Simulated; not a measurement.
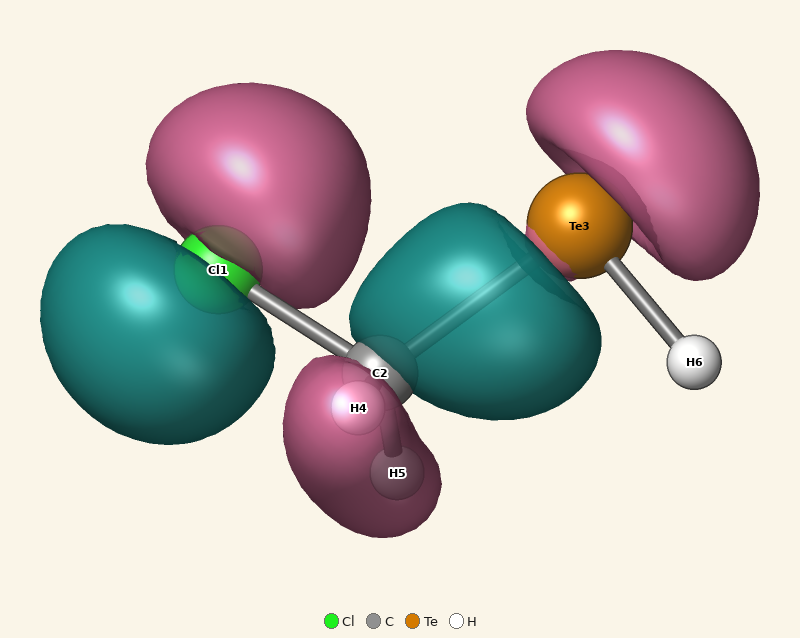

The picture shows: CH$_{3}$ClTe (SMILES ClC[TeH]). The HOMO−1 at ±0.1 Å⁻³ᐟ² (teal and pink are the two phases), seen at a tilt.

Geometry: PBE0-D4/def2-TZVP; core potentials replace the inner electrons of Te.

Method: RKS PBE0-D4/def2-TZVPP.

The calculation's input:

```
crystal:
  periodic: [false, false, false]
  atoms:
    - {symbol: Cl, position_ang: [-1.932849, 0.019446, -0.884847]}
    - {symbol: C, position_ang: [-0.217911, -0.111132, -0.484493]}
    - {symbol: Te, position_ang: [0.062263, 0.430119, 1.582101]}
    - {symbol: H, position_ang: [0.093782, -1.139223, -0.641683]}
    - {symbol: H, position_ang: [0.336007, 0.570534, -1.122709]}
    - {symbol: H, position_ang: [1.700707, 0.166355, 1.505431]}
basis:
  gaussian: {orbitals: def2-TZVPP}
hamiltonian: {xc: pbe0, dispersion: d4}
output: {orbitals: {seedname: orbitals}}
```

Run with:

```sh
dft run in.yaml --threads 2 --pin off --events-out ev --progress --plain --max-ram 4352MiB
```

**Where does this orbital lie, and at what energy?**

It lies mainly on Cl1 (about 55 %), Te3 (about 25 %) and C2 (about 15 %). Its energy is −8.33 eV.

The PBE0-D4/def2-TZVPP single point behind this (6 atoms in its input) took 2.6 s (wall time) on 2 threads of Arm Neoverse V1. The host was shared with other jobs. The program was a development build.
